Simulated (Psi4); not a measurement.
# A workflow on SnHOF3 (SMILES [OH][Sn]([F])([F])[F])

We compute a series of 12 runs (PBE-D4/def2-SVP, PBE0-D4/def2-TZVP, PBE-D4/def2-TZVPP, r2SCAN-D4/def2-TZVPP, B3LYP-D4/def2-TZVPP, PBE0-D4/def2-TZVPP, wB97M-V/def2-TZVPP, CCSD(T)/def2-TZVPP, and more) of SnHOF3. 

The results are computed with Psi4 1.11.

**1. The structure to begin with**

SnHOF3 has 6 atoms, charge 0, and is taken as a singlet. As SMILES, `[OH][Sn]([F])([F])[F]`. The shape comes from GFN2-xTB, rattled, which is rough for such elements, and wasn't checked as a minimum. The run starts from this shape.

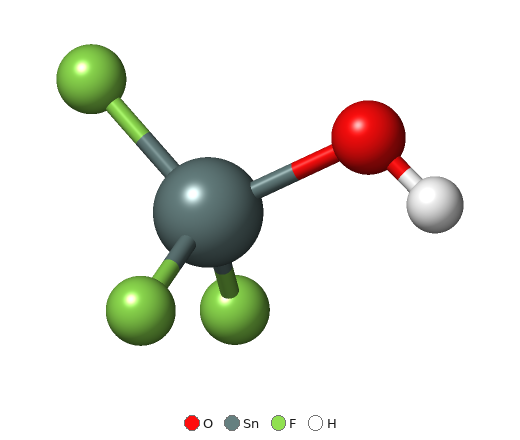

The structure, seen from a chosen angle (oxygen red, tin teal, fluorine green, hydrogen white).

**2. A geometry optimisation at PBE-D4/def2-SVP (density fitting, core potential) (run 1)**

The input, f3hosn.in:

```
memory 4.4 GB

molecule {
  O     -0.838068     0.484284     1.191136
  Sn     0.234055    -0.292922    -0.250003
  F     -0.615085    -0.083272    -1.844871
  F      0.486413    -2.159177     0.090985
  F      1.873306     0.536862    -0.313304
  H     -1.048007     1.459128     1.017768
  symmetry c1
}

set basis def2-SVP
set reference rks
set scf_type df
set geom_maxiter 60
set max_force_g_convergence 0.0005

e, wfn = optimize("pbe-d4", return_wfn=True)
print_variables()
```

Started as:

```sh
$ psi4 -i f3hosn.in -o f3hosn.out -n 2
```

f3hosn.out:

```text
Psi4 1.11 release

gradient() will perform analytic gradient computation.

   => Loading Basis Set <=

    Name: DEF2-SVP
    Role: ORBITAL
    Keyword: BASIS

    !!!  WARNING: ECP capability is in beta. Please check occupations closely.  !!!

   => PBE-D4(BJ,EEQ)ATM: Empirical Dispersion <=

        a1 =       0.385750
        a2 =       4.806885
       alp =      16.000000
        s6 =       1.000000
        s8 =       0.959481
        s9 =       1.000000
        ga =       3.000000
        gc =       2.000000
        wf =       6.000000

         ---------------------------------------------------------
                                   SCF
                              RKS Reference
                        2 Threads,   4196 MiB Core
         ---------------------------------------------------------

  ==> Geometry <==

    Molecular point group: c1
    Full point group: C1

    Geometry (in Angstrom), charge = 0, multiplicity = 1:

       Center              X                  Y                   Z               Mass
    ------------   -----------------  -----------------  -----------------  -----------------
         O           -1.079160830131     0.784999574352     1.444727182189    15.994914619570
         SN          -0.007037830131     0.007793574352     0.003588182189   119.902201630000
         F           -0.856177830131     0.217443574352    -1.591279817811    18.998403162730
         F            0.245320169869    -1.858461425648     0.344576182189    18.998403162730
         F            1.632213169869     0.837577574352    -0.059712817811    18.998403162730
         H           -1.289099830131     1.759843574352     1.271359182189     1.007825032230

  Running in c1 symmetry.

  Rotational constants: A =      0.09873  B =      0.09462  C =      0.09385 [cm^-1]
  Rotational constants: A =   2959.73628  B =   2836.53819  C =   2813.64178 [MHz]
  Nuclear repulsion =  308.909408171595203

  Charge       = 0
  Multiplicity = 1
  Electrons    = 58
  Nalpha       = 29
  Nbeta        = 29

  ==> Algorithm <==

  SCF Algorithm Type is DF.
  DIIS enabled.
  MOM disabled.
  Fractional occupation disabled.
  Guess Type is SAD.
  Energy threshold   = 1.00e-08
  Density threshold  = 1.00e-08
  Integral threshold = 1.00e-12

  ==> Primary Basis <==

  Basis Set: DEF2-SVP
    Blend: DEF2-SVP
    Number of shells: 37
    Number of basis functions: 87
    Number of Cartesian functions: 93
    Spherical Harmonics?: true
    Max angular momentum: 2

  Core potential: DEF2-SVP
    Number of shells: 4
    Number of ECP primitives: 18
    Number of ECP core electrons: 28
    Max angular momentum: 3

  ==> DFT Potential <==

   => LibXC <=

    Version 7.1.2

   => Composite Functional: PBE-D4BJEEQATM <=

    PBE GGA Exchange-Correlation Functional

    Deriv               =              1
    GGA                 =           TRUE
    Meta                =          FALSE

    Exchange Hybrid     =          FALSE
    MP2 Hybrid          =          FALSE

   => Exchange Functionals <=

    1.0000     XC_GGA_X_PBE

   => Correlation Functionals <=

    1.0000     XC_GGA_C_PBE

   => LibXC Density Thresholds  <==

    XC_GGA_C_PBE:  1.00E-12
    XC_GGA_X_PBE:  1.00E-15

   => Molecular Quadrature <=

    Radial Scheme          =       TREUTLER
    Pruning Scheme         =           NONE
    Nuclear Scheme         =       TREUTLER

    Blocking Scheme        =         OCTREE
    BS radius alpha        =              1
    Pruning alpha          =              1
    Radial Points          =             75
    Spherical Points       =            302
    Total Points           =         130590
    Total Blocks           =           1031
    Max Points             =            256
    Max Functions          =             84
    Weights Tolerance      =       1.00E-15

   => Loading Basis Set <=

    Name: (DEF2-SVP AUX)
    Role: JKFIT
    Keyword: DF_BASIS_SCF

  ==> Integral Setup <==

  DFHelper Memory: AOs need 0.034 GiB; user supplied 2.852 GiB.
  SCF_SUBTYPE=INCORE selected. In-core MEM_DF algorithm will be used.
  Using in-core AOs.

  ==> MemDFJK: Density-Fitted J/K Matrices <==

    J tasked:                   Yes
    K tasked:                    No
    wK tasked:                   No
    Memory [MiB]:              2920
    Algorithm:                 Core
    Schwarz Cutoff:           1E-12
    Mask sparsity (%):       3.1180
    Fitting Condition:        1E-10

   => Auxiliary Basis Set <=

  Basis Set: (DEF2-SVP AUX)
    Blend: DEF2-UNIVERSAL-JKFIT
    Number of shells: 152
    Number of basis functions: 544
    Number of Cartesian functions: 701
    Spherical Harmonics?: true
    Max angular momentum: 5

  Cached 100.0% of DFT collocation blocks in 0.221 [GiB].

  Minimum eigenvalue in the overlap matrix is 3.2397465184E-02.
  Reciprocal condition number of the overlap matrix is 8.4694398270E-03.
    Using symmetric orthogonalization.

  ==> Pre-Iterations <==

  SCF Guess: Superposition of Atomic Densities via on-the-fly atomic UHF (no occupation information).

   -------------------------
    Irrep   Nso     Nmo
   -------------------------
     A         87      87
   -------------------------
    Total      87      87
   -------------------------

  ==> Iterations <==

                           Total Energy        Delta E     RMS |[F,P]|

   @DF-RKS iter SAD:  -587.30320655398668   -5.87303e+02   0.00000e+00
[... 3 lines left out ...]
   @DF-RKS iter   4:  -589.03956755061893   -5.93278e-02   2.85709e-03 DIIS/ADIIS
[... 3 lines left out ...]
   @DF-RKS iter   8:  -589.06160531246644   -3.66793e-07   1.53681e-05 DIIS
[... 3 lines left out ...]
   @DF-RKS iter  12:  -589.06160596305517   -1.79966e-10   1.38443e-08 DIIS
[... 34 lines left out ...]
  @DF-RKS Final Energy:  -589.06160596305551
[... 6 lines left out ...]
    DFT Exchange-Correlation Energy =     -58.1881552595906086
[... 17 lines left out ...]
 Dipole X            :          1.3630199           -1.6724438           -0.3094239
[... 132 lines left out ...]
	                                 ==> Convergence Check <==
[... 92 lines left out ...]
    Weights Tolerance      =       1.00E-15
[... 61 lines left out ...]
   @DF-RKS iter   1:  -589.07088719864555   -7.82323e-02   1.11149e-03 DIIS/ADIIS
[... 3 lines left out ...]
   @DF-RKS iter   5:  -589.07570732635861   -1.73156e-04   2.13248e-05 DIIS
[... 3 lines left out ...]
   @DF-RKS iter   9:  -589.07570851725677   -5.79575e-10   2.00411e-07 DIIS
[... 9 lines left out ...]
    Final Occupation by Irrep:
[... 11 lines left out ...]
    Two-Electron Energy =                 662.6168550466093166
[... 3 lines left out ...]
    Total Energy =                       -589.0757085173710266
[... 60 lines left out ...]
    Weights Tolerance      =       1.00E-15
[... 58 lines left out ...]
	  Convergence Criteria              o    5.00e-04 *             o             o             o
[... 106 lines left out ...]
   @DF-RKS iter   1:  -589.07617662078030    1.52212e-02   1.12416e-04 DIIS/ADIIS
[... 3 lines left out ...]
   @DF-RKS iter   5:  -589.07622056486969   -1.24652e-06   3.88141e-06 DIIS
[... 3 lines left out ...]
   @DF-RKS iter   9:  -589.07622060719370   -5.68434e-12   1.50131e-08 DIIS
[... 14 lines left out ...]
  @DF-RKS Final Energy:  -589.07622060719405
[... 6 lines left out ...]
    DFT Exchange-Correlation Energy =     -58.1106140813731713
[... 17 lines left out ...]
 Dipole X            :          0.7722975           -1.1706366           -0.3983390
[... 95 lines left out ...]
	                                 ==> Convergence Check <==
[... 81 lines left out ...]
    Weights Tolerance      =       1.00E-15
[... 40 lines left out ...]
   @DF-RKS iter   2:  -589.07634500367021    1.21510e-05   7.58758e-05 DIIS
[... 3 lines left out ...]
   @DF-RKS iter   6:  -589.07636177132031   -5.03792e-09   3.53371e-07 DIIS
[... 3 lines left out ...]
   @DF-RKS iter  10:  -589.07636177170809    4.54747e-13   9.88881e-10 DIIS
[... 17 lines left out ...]
    Nuclear Repulsion Energy =            298.9641762175717759
[... 3 lines left out ...]
    Empirical Dispersion Energy =          -0.0039952630654761
[... 17 lines left out ...]
 Dipole Y            :         -0.8673165            1.6364388            0.7691223
[... 96 lines left out ...]
	Measures of convergence in internal coordinates in au.
[... 99 lines left out ...]
                           Total Energy        Delta E     RMS |[F,P]|
[... 4 lines left out ...]
   @DF-RKS iter   3:  -589.07640064469308   -4.00670e-06   1.28804e-05 DIIS
[... 3 lines left out ...]
   @DF-RKS iter   7:  -589.07640115469690   -9.29958e-11   3.72656e-08 DIIS
[... 14 lines left out ...]
  @DF-RKS Final Energy:  -589.07640115470076
[... 6 lines left out ...]
    DFT Exchange-Correlation Energy =     -58.1120753610213683
[... 17 lines left out ...]
 Dipole X            :          0.5733371           -0.9963017           -0.4229646
[... 95 lines left out ...]
	                                 ==> Convergence Check <==
[... 81 lines left out ...]
    Weights Tolerance      =       1.00E-15
[... 23 lines left out ...]
   @DF-RKS iter   2:  -589.07639363475744    4.69031e-07   1.82155e-05 DIIS
[... 3 lines left out ...]
   @DF-RKS iter   6:  -589.07639460604435   -6.78597e-10   2.37089e-07 DIIS
[... 29 lines left out ...]
    Final Occupation by Irrep:
[... 11 lines left out ...]
    Two-Electron Energy =                 664.6772169409508706
[... 3 lines left out ...]
    Total Energy =                       -589.0763946062028253
[... 60 lines left out ...]
    Weights Tolerance      =       1.00E-15
[... 1 line left out ...]
  -Total Gradient:
     Atom            X                  Y                   Z
    ------   -----------------  -----------------  -----------------
       1       -0.000134790388    -0.000041083915     0.000336354311
       2       -0.000118388987    -0.000034283747     0.000122278449
       3       -0.000107481451     0.000060003724    -0.000091000109
       4       -0.000128541556     0.000141878565    -0.000306758756
       5       -0.000023635596    -0.000339240378     0.000097516029
       6        0.000014650556     0.000174230867    -0.000111065668

	total time  =          0 seconds =       0.00 minutes

    			-----------------------------------------

    			 OPTKING 3.0: for geometry optimizations

    			        with contributions from

    			-----------------------------------------

	                            ===> Fragment 1 <==

	 Z (Atomic Numbers)          Masses                          Geom
	       8.000000            15.994915         -2.09459924  1.47049201  2.80782621
	      50.000000            119.902202        -0.03485714  0.02264248  0.04581889
	       9.000000            18.998403         -1.60830105  0.39169975 -3.24123969
	       9.000000            18.998403          0.45623044 -3.53257070  0.68638207
	       9.000000            18.998403          3.26446584  1.58745635 -0.22689660
	       1.000000             1.007825         -2.43073129  3.25167556  2.42518507

	 - Coordinate -           - BOHR/RAD -       - ANG/DEG -
	 R(1,2)           =         3.737311           1.977700
	 R(1,6)           =         1.852570           0.980338
	 R(2,3)           =         3.662879           1.938312
[... 11 lines of this table left out ...]
	 D(5,2,1,6)       =         1.113057          63.773465

	        --- Internal Coordinate Step in ANG or DEG, aJ/ANG or AJ/DEG ---
	-------------------------------------------------------------------------------
	           Coordinate      Previous         Force          Change          New
	           ----------      --------        ------          ------        ------
	               R(1,2)       1.97770       -0.00154       -0.00094       1.97676
	               R(1,6)       0.98034       -0.00146       -0.00009       0.98025
	               R(2,3)       1.93831       -0.00072       -0.00012       1.93820
[... 11 lines of this table left out ...]
	           D(5,2,1,6)      63.77346       -0.00001       -0.28870      63.48476
	-------------------------------------------------------------------------------

	                                 ==> Convergence Check <==

	Measures of convergence in internal coordinates in au.

	Criteria marked as inactive (o), active & met (*), and active & unmet ( ).

	----------------------------------------------------------------------------------------------
	   Step    Total Energy     Delta E     Max Force     RMS Force      Max Disp      RMS Disp
	----------------------------------------------------------------------------------------------
	  Convergence Criteria              o    5.00e-04 *             o             o             o
	----------------------------------------------------------------------------------------------
	     6    -589.07639461    6.55e-06 o    4.74e-04 *    2.19e-04 o    5.04e-03 o    2.34e-03 o  ~
	----------------------------------------------------------------------------------------------

Next Geometry in Ang
	Fragment 1 (Ang)

	    O  -1.1084851536   0.7765392299   1.4841497676
	   Sn  -0.0183105530   0.0116554719   0.0233086248
	    F  -0.8492924789   0.2079622963  -1.7166722571
	    F   0.2393029851  -1.8695879356   0.3664560883
	    F   1.7266902046   0.8421078387  -0.1218212981
	    H  -1.2852209868   1.7201368329   1.2859747606

    Final optimized geometry and variables:
    Molecular point group: c1
    Full point group: C1

    Geometry (in Angstrom), charge = 0, multiplicity = 1:

    O           -1.108414185484     0.778150858492     1.485837642519
    SN          -0.018445606074     0.011981883249     0.024246310679
    F           -0.851076265511     0.207278578490    -1.715190177805
    F            0.241426752892    -1.869355910861     0.363217748493
    F            1.727480927426     0.840045721333    -0.120068508534
    H           -1.286287605879     1.720712603417     1.283352670735

  Variable Map:
  ----------------------------------------------------------------------------
  "CURRENT ENERGY"                                 =>    -589.076394606203
  "CURRENT REFERENCE ENERGY"                       =>    -589.076394606203
  "DD SOLVATION ENERGY"                            =>       0.000000000000
  "DFT FUNCTIONAL TOTAL ENERGY"                    =>    -589.072399414969
  "DFT TOTAL ENERGY"                               =>    -589.076394606203
  "DFT VV10 ENERGY"                                =>       0.000000000000
  "DFT XC ENERGY"                                  =>     -58.112605622019
  "DISPERSION CORRECTION ENERGY"                   =>      -0.003995191234
  "GRID ELECTRONS ALPHA"                           =>      28.999989402079
  "GRID ELECTRONS BETA"                            =>      28.999989402079
  "GRID ELECTRONS TOTAL"                           =>      57.999978804158
  "NUCLEAR REPULSION ENERGY"                       =>     299.118496392308
  "ONE-ELECTRON ENERGY"                            =>   -1494.755507126209
  "OPTIMIZATION ITERATIONS"                        =>       6.000000000000
  "PBE-D4(BJ,EEQ)ATM DISPERSION CORRECTION ENERGY" =>      -0.003995191234
  "PCM POLARIZATION ENERGY"                        =>       0.000000000000
  "PE ENERGY"                                      =>       0.000000000000
  "SCF ITERATION ENERGY"                           =>    -589.076394606203
  "SCF ITERATIONS"                                 =>       8.000000000000
  "SCF TOTAL ENERGY"                               =>    -589.076394606203
  "TWO-ELECTRON ENERGY"                            =>     664.677216940951
  "XC GRID RADIAL POINTS"                          =>      75.000000000000
  "XC GRID SPHERICAL POINTS"                       =>     302.000000000000
  "XC GRID TOTAL POINTS"                           =>  130631.000000000000

  Array Variable Map:
  ----------------------------------------------------------------------------
  "-D GRADIENT"                                    =>      -0.000140440886 ... 0.000010625493 6 by 3
  "CURRENT DIPOLE"                                 =>      -0.429717288206 ... 0.306975398791 1 by 3
  "CURRENT GRADIENT"                               =>      -0.000134790388 ... -0.000111065668 6 by 3
  "DFT TOTAL GRADIENT"                             =>      -0.000134790388 ... -0.000111065668 6 by 3
  "DISPERSION CORRECTION GRADIENT"                 =>      -0.000140440886 ... 0.000010625493 6 by 3
  "PBE-D4(BJ,EEQ)ATM DISPERSION CORRECTION GRADIENT" =>      -0.000140440886 ... 0.000010625493 6 by 3
  "SCF DIPOLE"                                     =>      -0.429717288206 ... 0.306975398791 1 by 3
  "SCF TOTAL ENERGIES"                             =>    -589.077040848958 ... -589.076394606203 1 by 9
  "SCF TOTAL GRADIENT"                             =>      -0.000134790388 ... -0.000111065668 6 by 3

    Psi4 run time: 0:00:14.59

[set-up sections that repeat, and orbital energies of the middle runs, are left out above]
```

Standard output:

```text
Optimizer: Optimization complete!
```

Wall time 16 s (2 threads of Intel Xeon 6975P-C (Granite Rapids), shared host); peak memory 0.56 GiB.

Step by step:

```
step  energy from the first frame kept (eV)  largest force (eV/Å)
   0                                 0.0000                3.9409
   1                                -0.3838                0.5474
   2                                -0.3977                0.1684
   3                                -0.4015                0.0667
   4                                -0.4026                0.0353
   5                                -0.4024                0.0188
```

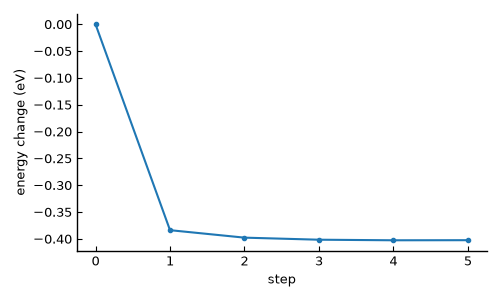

Energy along the run.

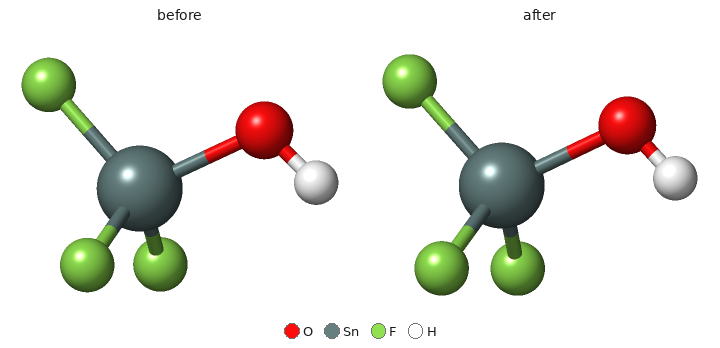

Before and after, at one scale.

After the run. Bond lengths: O1–Sn2 1.978 Å, Sn2–F3 1.938 Å, Sn2–F4 1.929 Å, Sn2–F5 1.938 Å, O1–H6 0.980 Å. Angles: O1–Sn2–F3 112.8°, O1–Sn2–F4 108.8°, O1–Sn2–F5 112.7°, F3–Sn2–F4 108.3°, F3–Sn2–F5 106.1°, F4–Sn2–F5 108.0°, Sn2–O1–H6 108.7°.

(Continued in part 2 of 3.)
